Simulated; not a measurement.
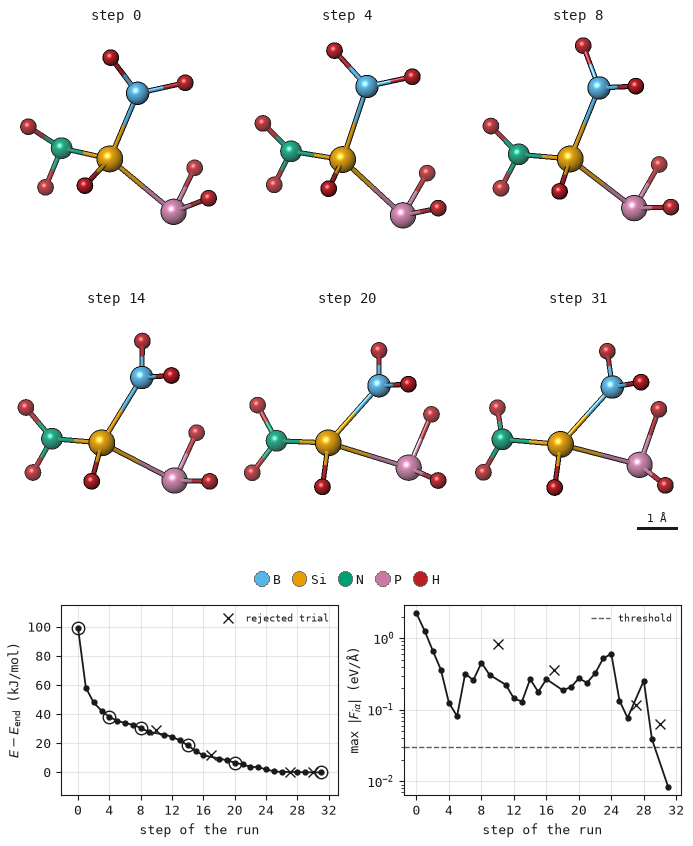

Frames of a relaxation of BSiPNH₇ (coarse preliminary run), marked on the history of the run. The picture is a ball-and-stick view, seen at a tilt.

The start comes from a force field.

Level of theory: RKS PBE-D4/def2-SVP.

The input:
```yaml
crystal:
  periodic: [false, false, false]
  atoms:
    - {symbol: B, position_ang: [-0.674300, 1.448500, 0.007100]}
    - {symbol: Si, position_ang: [0.432600, -0.049000, 0.219200]}
    - {symbol: N, position_ang: [-0.296600, -1.144700, 1.430800]}
    - {symbol: P, position_ang: [0.703700, -1.103900, -1.706300]}
    - {symbol: H, position_ang: [-1.197200, 1.717200, -1.078100]}
    - {symbol: H, position_ang: [-0.954200, 2.212200, 0.914200]}
    - {symbol: H, position_ang: [1.790500, 0.405200, 0.669200]}
    - {symbol: H, position_ang: [0.445600, -1.921900, 1.548400]}
    - {symbol: H, position_ang: [-0.262700, -0.609700, 2.392800]}
    - {symbol: H, position_ang: [0.888300, 0.098600, -2.438100]}
    - {symbol: H, position_ang: [-0.810200, -1.109500, -1.938700]}
basis:
  gaussian: {orbitals: def2-SVP}
hamiltonian: {xc: pbe, dispersion: d4}
relax: {f_tol: 0.03, max_steps: 200}
```

Run as
```bash
dft run in.yaml --threads 2 --pin off --events-out ev --progress --plain --max-ram 4352MiB
```

**What happens along the run?**

Over 27 accepted moves (31 points after the start) the energy falls by 99.3 kJ/mol. The largest force component goes from 2.2 to 0.0084 eV/Å. The line search rejected the trial steps at points 10, 17, 27, 30 of the run, counted from 0. The atom that moves furthest after the best rigid fit is H6 (1.80 Å). Largest moves by element: H 1.80 Å, P 0.80 Å, N 0.79 Å, B 0.50 Å, Si 0.33 Å. Among the contacts that change: B1–H11 3.217 → 1.638 Å, B1–P4 3.369 → 2.424 Å, Si2–P4 2.212 → 2.358 Å, N3–H9 1.101 → 1.022 Å. Bond angles that change, for instance: B1–Si2–P4 110.8° → 67.7°, Si2–N3–H8 103.5° → 121.1°, B1–Si2–H7 109.1° → 124.8°. Among other motions, groups turn about Si2–P4 by about 40°. Cost: 63 s on 2 threads of Arm Neoverse V1, on a shared host. From step 0 to 4: H5 moves most (0.55 Å), energy −61.2 kJ/mol. From step 4 to 8: H6 moves most (0.68 Å), energy −7.55 kJ/mol. From step 8 to 14: H6 moves most (0.73 Å), energy −12.0 kJ/mol. From step 14 to 20: H11 moves most (0.65 Å), energy −11.9 kJ/mol. From step 20 to 31: H atoms move most (0.34 Å), energy −6.70 kJ/mol.

| step | E − E(0), kJ/mol | largest force component, eV/Å | note |
| --- | --- | --- | --- |
| 0 | 0.00 | 2.2195 |  |
| 1 | -41.20 | 1.2725 |  |
| 2 | -51.31 | 0.6719 |  |
| 3 | -57.01 | 0.3639 |  |
| 4 | -61.17 | 0.1247 |  |
| 5 | -63.93 | 0.0814 |  |
| 6 | -65.44 | 0.3207 |  |
| 7 | -66.67 | 0.2585 |  |
| 8 | -68.72 | 0.4544 |  |
| 9 | -71.53 | 0.3079 |  |
| 10 | -69.87 | 0.8272 | rejected |
| 11 | -73.31 | 0.2236 |  |
| 12 | -74.93 | 0.1438 |  |
| 13 | -77.34 | 0.1303 |  |
| 14 | -80.76 | 0.2681 |  |
| 16 | -87.60 | 0.2677 |  |
| 17 | -87.58 | 0.3609 | rejected |
| 18 | -89.83 | 0.1881 |  |
| 19 | -91.06 | 0.2059 |  |
| 20 | -92.63 | 0.2739 |  |
| 21 | -93.89 | 0.2389 |  |
| 22 | -95.53 | 0.3214 |  |
| 23 | -95.72 | 0.5227 |  |
| 24 | -97.31 | 0.6046 |  |
| 25 | -98.64 | 0.1347 |  |
| 27 | -98.80 | 0.1170 | rejected |
| 28 | -99.12 | 0.2548 |  |
| 29 | -99.30 | 0.0388 |  |
| 30 | -99.25 | 0.0639 | rejected |
| 31 | -99.33 | 0.0084 |  |
